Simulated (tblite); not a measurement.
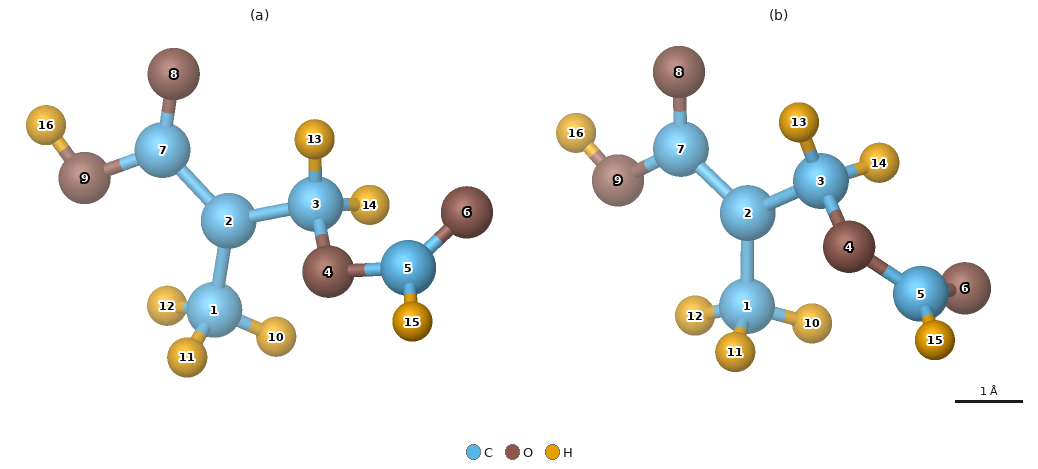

The structure of C₅H₇O₄ (multiplicity 2) before (left) and after (right) a relaxation, at one scale.

Style: ball-and-stick. Shown at a tilt.

The calculation used GFN2-xTB geometry optimisation, gas phase (tblite 0.8.0). 

**Describe what moved and what it gained.**

After 146 geometry steps the energy has fallen by 0.231 eV. O6 moves most after the best rigid fit: 1.79 Å. By element the largest moves are O 1.79 Å, H 0.83 Å, C 0.68 Å. Some distances before and after: O4–C5 1.353 → 1.319 Å, C5–O6 1.227 → 1.196 Å, C1–C2 1.495 → 1.475 Å, C1–H12 1.106 → 1.086 Å. Among the angles between lasting bonds that change: C7–O9–H16 104.2° → 108.6°, C2–C3–O4 108.6° → 112.9°, H10–C1–H12 106.5° → 110.2°. Among other motions, groups turn about C3–O4 by about 75°. The run took 0.71 s on 1 thread of Arm Neoverse V2, with other jobs on the host.
